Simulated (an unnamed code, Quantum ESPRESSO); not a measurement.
# The work function of Na(110), 5 layers, one monolayer of Ga on hollow sites, level by level, part 2 of 7

Wanted: work functions and the surface dipole of Na(110), 5 layers, one monolayer of Ga on hollow sites at several levels, with their cost.

Quantum ESPRESSO 7.5; plane-wave DFT, PBE, GBRV ultrasoft pseudopotentials; geometry and cross-check by the unnamed code with PAW datasets.

So far. Step 2 (Geometry from the unnamed code): The relaxation lowers the energy by 13 meV an atom. Held were the atoms numbered 1, 2 and 3; the forces quoted are those on the free ones.

## Step 3: SCF with pw.x

A dipole correction (tefield, dipfield, eamp = 0) lets each face keep its own vacuum level; its ramp sits in the vacuum at emaxpos, and symmetry is switched off.

Level of this step: plane-wave DFT, PBE, GBRV ultrasoft pseudopotentials (Quantum ESPRESSO 7.5).

The input, scf.in:

```
&control
  prefix = 'scf'
  outdir = './out'
  pseudo_dir = './pseudo'
  calculation = 'scf'
  tprnfor = .true.
  tefield = .true.
  dipfield = .true.
/
&system
  ibrav = 0
  nat = 6
  ntyp = 2
  ecutwfc = 40
  ecutrho = 200
  occupations = 'smearing'
  smearing = 'mv'
  degauss = 0.02
  edir = 3
  emaxpos = 0.97
  eopreg = 0.04
  eamp = 0.0
/
&electrons
  conv_thr = 1e-07
  mixing_beta = 0.4
  electron_maxstep = 120
  mixing_mode = 'local-TF'
/
ATOMIC_SPECIES
  Na  22.9898  na_pbe_v1.5.uspp.F.UPF
  Ga  69.7230  ga_pbe_v1.4.uspp.F.UPF
CELL_PARAMETERS angstrom
  2.99106168440000 -2.11500000000000 0.00000000000000
  2.99106168440000 2.11500000000000 0.00000000000000
  0.00000000000000 0.00000000000000 30.96424673770000
ATOMIC_POSITIONS crystal
  Na  0.000000000000 0.000000000000 0.268051087100
  Na  0.500000000000 0.500000000000 0.364648356500
  Na  0.000000000000 0.000000000000 0.461245626000
  Na  0.485208392528 0.485208392528 0.556859675063
  Na  -0.031943388311 -0.031943388311 0.653586336998
  Ga  0.409922980898 0.409922980898 0.728716257754
K_POINTS automatic
  8 8 1 0 0 0
```

On the command line:

```sh
$ OMP_NUM_THREADS=1 mpirun -n 4 pw.x -nk 4 -in scf.in > scf.out
```

What it wrote:

```text
Program PWSCF v.7.5 starts
[citation notice left out]

     Parallel version (MPI & OpenMP), running on       4 processor cores
     Number of MPI processes:                 4
     Threads/MPI process:                     1

     MPI processes distributed on     1 nodes
[...]
Current dimensions of program PWSCF are:
     Max number of different atomic species (ntypx) = 10
     Max number of k-points (npk) =  40000
     Max angular momentum in pseudopotentials (lmaxx) =  4
     Presently no symmetry can be used with electric field

     K-points division:     npool     =       4
     Subspace diagonalization in iterative solution of the eigenvalue problem:
     a serial algorithm will be used

     G-vector sticks info
     --------------------
     sticks:   dense  smooth     PW     G-vecs:    dense   smooth      PW
     Sum         713     571    173               126247    90165   15447

     Using Slab Decomposition

     bravais-lattice index     =            0
     lattice parameter (alat)  =       6.9226  a.u.
     unit-cell volume          =    2643.7651 (a.u.)^3
     number of atoms/cell      =            6
     number of atomic types    =            2
     number of electrons       =        64.00
     number of Kohn-Sham states=           38
     kinetic-energy cutoff     =      40.0000  Ry
     charge density cutoff     =     200.0000  Ry
     scf convergence threshold =      1.0E-07
     mixing beta               =       0.4000
     number of iterations used =            8  local-TF  mixing
     Exchange-correlation=  SLA  PW   PBX  PBC
                           (   1   4   3   4   0   0   0)

     celldm(1)=   6.922610  celldm(2)=   0.000000  celldm(3)=   0.000000
     celldm(4)=   0.000000  celldm(5)=   0.000000  celldm(6)=   0.000000

     crystal axes: (cart. coord. in units of alat)
               a(1) = (   0.816497  -0.577350   0.000000 )
               a(2) = (   0.816497   0.577350   0.000000 )
               a(3) = (   0.000000   0.000000   8.452584 )

     reciprocal axes: (cart. coord. in units 2 pi/alat)
               b(1) = (  0.612372 -0.866025  0.000000 )
               b(2) = (  0.612372  0.866025 -0.000000 )
               b(3) = ( -0.000000  0.000000  0.118307 )

     PseudoPot. # 1 for Na read from file:
     ./pseudo/na_pbe_v1.5.uspp.F.UPF
     Pseudo is Ultrasoft, Zval =  9.0
     Generated by new atomic code, or converted to UPF format
     Using radial grid of  819 points,  5 beta functions with:
                l(1) =   0
                l(2) =   0
                l(3) =   1
                l(4) =   1
                l(5) =   2
     Q(r) pseudized with  8 coefficients,  rinner =    1.250   1.250   1.250
                                                       1.250   1.250

     PseudoPot. # 2 for Ga read from file:
     ./pseudo/ga_pbe_v1.4.uspp.F.UPF
     Pseudo is Ultrasoft + core correction, Zval = 19.0
     Generated by new atomic code, or converted to UPF format
     Using radial grid of  871 points,  6 beta functions with:
                l(1) =   0
                l(2) =   0
                l(3) =   1
                l(4) =   1
                l(5) =   2
                l(6) =   2
     Q(r) pseudized with  8 coefficients,  rinner =    1.250   1.250   1.250
                                                       1.250   1.250

     atomic species   valence    mass     pseudopotential
     Na                9.00    22.98980     Na( 1.00)
     Ga               19.00    69.72300     Ga( 1.00)

     No symmetry found

   Cartesian axes

     site n.     atom                  positions (alat units)
         1        Na     tau(   1) = (   0.0000000   0.0000000   2.2657245  )
         2        Na     tau(   2) = (   0.8164966   0.0000000   3.0822210  )
         3        Na     tau(   3) = (   0.0000000   0.0000000   3.8987176  )
         4        Na     tau(   4) = (   0.7923420   0.0000000   4.7069035  )
         5        Na     tau(   5) = (  -0.0521633  -0.0000000   5.5244937  )
         6        Ga     tau(   6) = (   0.6694014   0.0000000   6.1595357  )

     number of k points=    34  Marzari-Vanderbilt smearing, width (Ry)=  0.0200
                       cart. coord. in units 2pi/alat
        k(    1) = (   0.0000000   0.0000000   0.0000000), wk =   0.0312500
        k(    2) = (   0.0765466   0.1082532   0.0000000), wk =   0.0625000
        k(    3) = (   0.1530931   0.2165064   0.0000000), wk =   0.0625000
        k(    4) = (   0.2296397   0.3247595   0.0000000), wk =   0.0625000
        k(    5) = (  -0.3061862  -0.4330127   0.0000000), wk =   0.0312500
        k(    6) = (   0.0765466  -0.1082532   0.0000000), wk =   0.0625000
        k(    7) = (   0.1530931   0.0000000   0.0000000), wk =   0.0625000
        k(    8) = (   0.2296397   0.1082532   0.0000000), wk =   0.0625000
        k(    9) = (   0.3061862   0.2165064   0.0000000), wk =   0.0625000
        k(   10) = (  -0.2296397  -0.5412659   0.0000000), wk =   0.0625000
[...]
k(   34) = (  -0.6123724   0.0000000   0.0000000), wk =   0.0312500

     Dense  grid:   126247 G-vectors     FFT dimensions: (  32,  32, 270)

     Smooth grid:    90165 G-vectors     FFT dimensions: (  27,  27, 240)

     Initial potential from superposition of free atoms

     starting charge      62.9685, renormalised to      64.0000

     negative rho (up, down):  1.966E-03 0.000E+00

     Adding external electric field

     Computed dipole along edir(3) :
        Dipole               11.0513 Ry au,         28.0897 Debye
        Dipole field          0.0525 Ry au,

        Potential amp.       -5.9015 Ry
        Total length         56.1734 bohr

     Starting wfcs are   37 randomized atomic wfcs +    1 random wfcs

     Self-consistent Calculation

     iteration #  1     ecut=    40.00 Ry     beta= 0.40
     Davidson diagonalization with overlap
     c_bands:  1 eigenvalues not converged
     ethr =  1.00E-02,  avg # of iterations = 18.7

     negative rho (up, down):  2.009E+00 0.000E+00

     Adding external electric field

     Computed dipole along edir(3) :
        Dipole              -65.5289 Ry au,       -166.5578 Debye
        Dipole field         -0.3115 Ry au,

        Potential amp.       34.9929 Ry
        Total length         56.1734 bohr

[...]
total energy              =    -891.99425846 Ry
     estimated scf accuracy    <       0.00459650 Ry

     iteration # 41     ecut=    40.00 Ry     beta= 0.40
[...]
negative rho (up, down):  5.200E-05 0.000E+00

[...]
Dipole               -0.1436 Ry au,         -0.3649 Debye
[...]
total energy              =    -891.99442390 Ry
     estimated scf accuracy    <       0.00059104 Ry

     iteration # 42     ecut=    40.00 Ry     beta= 0.40
[...]
negative rho (up, down):  4.165E-04 0.000E+00

[...]
Dipole               -0.1363 Ry au,         -0.3463 Debye
[...]
total energy              =    -891.99446946 Ry
     estimated scf accuracy    <       0.00036645 Ry

     iteration # 43     ecut=    40.00 Ry     beta= 0.40
[...]
negative rho (up, down):  2.732E-04 0.000E+00

[...]
Dipole               -0.1330 Ry au,         -0.3381 Debye
[...]
total energy              =    -891.99448473 Ry
     estimated scf accuracy    <       0.00008217 Ry

     iteration # 44     ecut=    40.00 Ry     beta= 0.40
[...]
negative rho (up, down):  2.677E-04 0.000E+00

[...]
Dipole               -0.1335 Ry au,         -0.3394 Debye
[...]
total energy              =    -891.99449004 Ry
     estimated scf accuracy    <       0.00007604 Ry

     iteration # 45     ecut=    40.00 Ry     beta= 0.40
[...]
negative rho (up, down):  1.247E-04 0.000E+00

[...]
Dipole               -0.1343 Ry au,         -0.3415 Debye
[...]
total energy              =    -891.99448912 Ry
     estimated scf accuracy    <       0.00001899 Ry

     iteration # 46     ecut=    40.00 Ry     beta= 0.40
[...]
negative rho (up, down):  1.519E-04 0.000E+00

[...]
Dipole               -0.1337 Ry au,         -0.3398 Debye
[...]
total energy              =    -891.99448980 Ry
     estimated scf accuracy    <       0.00000775 Ry

     iteration # 47     ecut=    40.00 Ry     beta= 0.40
[...]
negative rho (up, down):  1.482E-04 0.000E+00

[...]
Dipole               -0.1334 Ry au,         -0.3390 Debye
[...]
total energy              =    -891.99448997 Ry
     estimated scf accuracy    <       0.00000017 Ry

     iteration # 48     ecut=    40.00 Ry     beta= 0.40
[...]
negative rho (up, down):  1.433E-04 0.000E+00

[...]
Dipole               -0.1324 Ry au,         -0.3366 Debye
[...]
End of self-consistent calculation

          k = 0.0000 0.0000 0.0000 ( 11199 PWs)   bands (ev):

   -95.0537 -95.0277 -95.0039 -53.5150 -53.3369 -53.3289 -53.2844 -53.0051
   -25.4459 -25.4194 -25.4180 -25.2617 -25.2506 -25.2497 -25.2434 -25.2423
   -25.2363 -25.2046 -25.1968 -25.1909 -24.9316 -24.9254 -24.9090 -15.3763
   -15.3605 -15.3382 -15.3316 -15.3095  -6.8936  -3.3844  -2.9663  -2.3000
    -1.5019  -0.5761   0.3441   1.6983   2.4605   3.2035

          k = 0.0765 0.1083 0.0000 ( 11228 PWs)   bands (ev):

   -95.0537 -95.0278 -95.0039 -53.5149 -53.3368 -53.3288 -53.2842 -53.0050
   -25.4455 -25.4223 -25.4187 -25.2611 -25.2520 -25.2501 -25.2450 -25.2444
   -25.2378 -25.2044 -25.1988 -25.1924 -24.9312 -24.9272 -24.9109 -15.3744
   -15.3615 -15.3353 -15.3328 -15.3094  -6.7299  -3.1820  -2.7660  -2.1035
    -1.3101  -0.3890   0.5247   1.8838   2.6359   2.9674

          k = 0.1531 0.2165 0.0000 ( 11261 PWs)   bands (ev):

   -95.0537 -95.0279 -95.0040 -53.5146 -53.3365 -53.3285 -53.2839 -53.0047
   -25.4446 -25.4307 -25.4190 -25.2600 -25.2592 -25.2519 -25.2491 -25.2464
   -25.2392 -25.2057 -25.2039 -25.1938 -24.9333 -24.9300 -24.9139 -15.3706
   -15.3643 -15.3354 -15.3297 -15.3066  -6.2616  -2.5796  -2.1710  -1.5226
    -0.7470   0.1583   0.8575   1.0784   2.4118   3.1967

          k = 0.2296 0.3248 0.0000 ( 11259 PWs)   bands (ev):

   -95.0537 -95.0280 -95.0040 -53.5142 -53.3362 -53.3282 -53.2836 -53.0044
   -25.4436 -25.4391 -25.4192 -25.2677 -25.2602 -25.2586 -25.2482 -25.2470
   -25.2398 -25.2134 -25.2035 -25.1942 -24.9406 -24.9291 -24.9156 -15.3681
   -15.3671 -15.3375 -15.3276 -15.2997  -5.6058  -1.5956  -1.2316  -0.8843
    -0.5168   0.1387   0.9431   1.5730   1.9353   1.9818

          k =-0.3062-0.4330 0.0000 ( 11270 PWs)   bands (ev):

   -95.0536 -95.0281 -95.0040 -53.5141 -53.3360 -53.3280 -53.2835 -53.0042
   -25.4432 -25.4426 -25.4193 -25.2712 -25.2636 -25.2583 -25.2477 -25.2473
   -25.2400 -25.2166 -25.2034 -25.1943 -24.9438 -24.9287 -24.9161 -15.3691
   -15.3664 -15.3383 -15.3275 -15.2959  -5.2098  -1.6616  -0.2512  -0.2274
     0.0494   0.1631   0.4264   1.1066   1.3198   1.9441

          k = 0.0765-0.1083 0.0000 ( 11228 PWs)   bands (ev):

   -95.0537 -95.0278 -95.0039 -53.5149 -53.3368 -53.3288 -53.2842 -53.0050
   -25.4455 -25.4223 -25.4187 -25.2611 -25.2520 -25.2501 -25.2450 -25.2444
   -25.2378 -25.2044 -25.1988 -25.1924 -24.9312 -24.9272 -24.9109 -15.3744
   -15.3615 -15.3353 -15.3328 -15.3094  -6.7299  -3.1820  -2.7660  -2.1035
    -1.3101  -0.3890   0.5247   1.8838   2.6359   2.9674

[...]
the Fermi energy is    -0.2766 ev

!    total energy              =    -891.99448996 Ry
     estimated scf accuracy    <       0.00000003 Ry
     smearing contrib. (-TS)   =       0.00016348 Ry
     internal energy E=F+TS    =    -891.99465344 Ry

     The total energy is F=E-TS. E is the sum of the following terms:
     one-electron contribution =   -2955.03575745 Ry
     hartree contribution      =    1475.83128611 Ry
     xc contribution           =    -119.84542667 Ry
     ewald contribution        =     707.05516121 Ry
     electric field correction =       0.00008335 Ry

     convergence has been achieved in  48 iterations

     negative rho (up, down):  1.433E-04 0.000E+00

     Forces acting on atoms (cartesian axes, Ry/au):

     atom    1 type  1   force =    -0.00000030    0.00000002    0.00085014
     atom    2 type  1   force =    -0.00000377   -0.00000032   -0.00009619
     atom    3 type  1   force =    -0.00005757    0.00000013   -0.00068297
     atom    4 type  1   force =     0.00000387    0.00000009    0.00005243
     atom    5 type  1   force =     0.00005217    0.00000031    0.00000402
     atom    6 type  2   force =     0.00000559   -0.00000023   -0.00012742

     Total force =     0.001106     Total SCF correction =     0.000635
     SCF correction compared to forces is large: reduce conv_thr to get better values

[...]
=------------------------------------------------------------------------------=
   JOB DONE.
=------------------------------------------------------------------------------=
[key lines of the parts left out:]
Dipole field         -0.0006 Ry au,
```

Hardware: 4 MPI ranks of Arm Neoverse N1, shared host.

Read from the output:

| Property | Result |
| --- | --- |
| free energy | -12136.2033 eV |
| Fermi energy | -0.2766 eV |
| dipole along the normal | -0.07008 e·Å |

The run needed 48 iterations to bring the estimated error under 1e-07 Ry; the largest force on any atom, held or free, is 0.02 eV/Å.

## Step 4: Electrostatic potential

plot_num = 11 writes the bare and Hartree potential. It leaves out exchange and correlation, which fade slowly, so it flattens close to the surface.

The input, pot.in:

```
&inputpp
  prefix = 'scf'
  outdir = './out'
  filplot = 'pot.dat'
  plot_num = 11
/
```

On the command line:

```sh
$ OMP_NUM_THREADS=1 mpirun -n 4 pp.x -in pot.in > pot.out
```

What it wrote:

```text
[banner, memory and clock lines left out]
Program POST-PROC v.7.5 starts

          URL

     ./out/scf.save/

     IMPORTANT: XC functional enforced from input :
     Exchange-correlation= PBE
                           (   1   4   3   4   0   0   0)
     Any further DFT definition will be discarded
     Please, verify this is what you really want

     negative rho (up, down):  1.433E-04 0.000E+00

     Adding external electric field

     Computed dipole along edir(3) :
        Dipole               -0.1324 Ry au,         -0.3366 Debye
        Dipole field         -0.0006 Ry au,

        Potential amp.        0.0707 Ry
        Total length         56.1734 bohr

     Calling punch_plot, plot_num =  11

     Adding external electric field

     Computed dipole along edir(3) :
        Dipole               -0.1324 Ry au,         -0.3366 Debye
        Dipole field         -0.0006 Ry au,

        Potential amp.        0.0707 Ry
        Total length         56.1734 bohr

     Writing data to file  pot.dat
     Message from routine chdens:
     namelist plot not found or invalid, exiting
```

This step gave:

| Item | Value |
| --- | --- |
| work function of the upper face | 3.859 eV |
| slope of the potential above | 2.44e-4 eV/Å |
| upper vacuum line continued to the top atoms, over the Fermi level | 3.858 eV |
| work function of the lower face | 2.857 eV |
| slope of the potential below | -0.001272 eV/Å |
| lower vacuum line continued to the bottom atoms, over the Fermi level | 2.849 eV |

The potential energy, planar mean oscillates, so the rows of the table below give means over windows of 2.98 Å about each position, cut where the curve ends. Its maxima inside the range that stand out by 2 % of the span (Å: eV): 8.3: 23.4, 9.7: 1.84, 11.2: 23.5, 12.7: 1.85, 14.3: 23.5, 15.7: 1.79, 17.2: 23.5, 18.8: 1.79, 20.2: 23.7, 28.7: 3.86. Its minima: 7.5: 0.329, 9.1: 0.585, 10.6: 0.589, 12.0: 0.588, 13.5: 0.609, 15.0: 0.631, 16.4: 0.641, 18.0: 0.474, 19.5: 0.716, 22.6: -7.10.

Electrostatic potential energy of an electron, with the sawtooth; zero at the Fermi level. Table of potential energy, planar mean by z; means over each step:

```
z (Å)  potential energy, planar mean (eV)
 1.49                                2.87
 4.47                                2.82
 7.45                                7.39
10.43                                7.21
13.41                                7.24
16.39                                7.21
19.37                                7.31
22.35                               -1.73
25.33                                3.69
28.31                                3.86
```

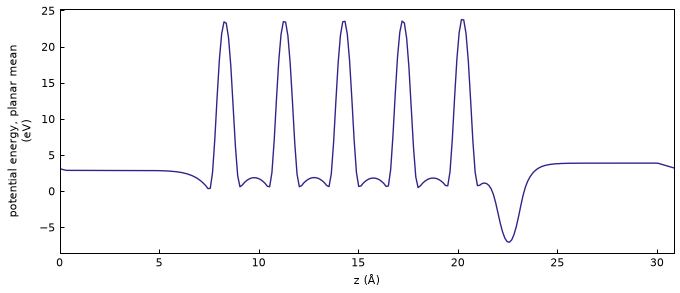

Potential energy, planar mean against z.

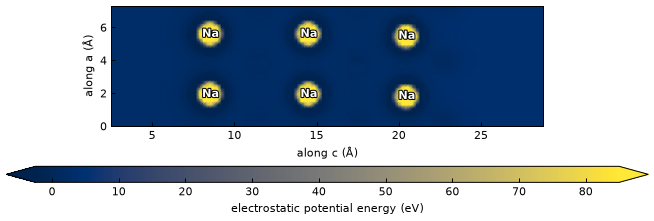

Electrostatic potential energy in the ca plane at fractional y = 0.000, with atoms of Na within 0.2 Å of it. With pseudopotentials it is smooth inside the atoms' cores, unlike the true potential. The map starts off the cell's origin, so that atoms lie inside it. The far vacuum is left out of the map.

The vacuum is flat to 1.3 meV/Å, so its level is well defined. Inside the slab the curve depends on the local part of the pseudopotentials; only the vacuum level has a meaning of its own.

## Step 5: Planar and running averages

average.x takes the planar mean and smooths it over a window of one repeat.

The input, avg.in:

```
1
pot.dat
1.0
414
3
5.6522874054
```

On the command line:

```sh
$ OMP_NUM_THREADS=1 average.x < avg.in > avg.out
```

What it wrote:

```text
[banner, memory and clock lines left out]
Program AVERAGE v.7.5 starts

          URL

     Reading header from file  pot.dat
     Reading data from file  pot.dat
     Output written to file avg.dat

[...]
```

Hardware: 1 MPI rank.

This step gave:

| Item | Value |
| --- | --- |
| average.x's running mean inside the slab, on the run's own zero | 6.935 eV |
| mean potential by an exact Fourier window inside the slab, on the run's own zero | 6.935 eV |

The potential energy (planar mean) oscillates, so the rows of the table below give means over windows of 2.99 Å about each position, cut where the curve ends. Its maxima inside the range that stand out by 2 % of the span (Å: eV): 8.3: 23.6, 9.8: 1.84, 11.3: 23.6, 12.8: 1.86, 14.3: 23.7, 15.8: 1.79, 17.3: 23.6, 18.7: 1.79, 20.3: 23.9, 30.0: 3.86. Its minima: 7.5: 0.245, 9.0: 0.621, 10.5: 0.532, 12.0: 0.588, 13.5: 0.597, 15.0: 0.581, 16.5: 0.506, 18.0: 0.448, 19.4: 0.598, 22.6: -7.10.

Electrostatic potential energy of an electron, with the sawtooth; zero at the Fermi level; window 2.9911 Å. The potential energy by z; means over each step:

```
z (Å)  planar mean (eV)  running mean (eV)
 1.50              2.87               2.94
 4.49              2.81               2.75
 7.48              7.39               5.86
10.46              7.20               7.19
13.46              7.22               7.21
16.45              7.19               7.24
19.44              7.30               7.13
22.43             -1.69              0.418
25.42              3.72               3.30
28.41              3.86               3.82
```

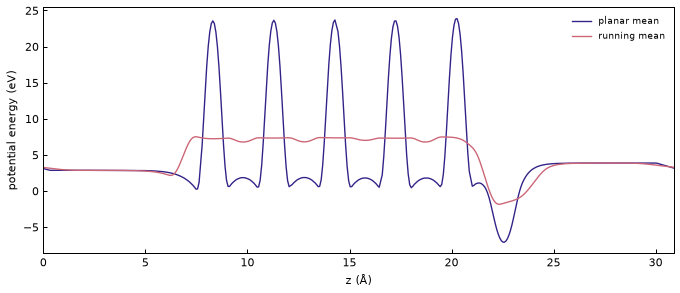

Potential energy against z.

Where the running mean is not flat inside, average.x's window, rounded to the grid, doesn't match the spacings there.

(Continued in part 3 of 7.)

[Logs are printed without paths, hosts, clocks, repeated set-up lines and the standing remarks that a program may print on its own settings, such as how far it seeks lower states.]

[Hosts, paths, dates, database ids (printed as entryN), source tags and the programs' standing remarks are cut or masked in the printed files.]

[Maps of the electrostatic potential energy from the unnamed code leave out the sawtooth potential of an applied field or a dipole correction, so their vacuum need not be flat; planar profiles and work functions include it.]
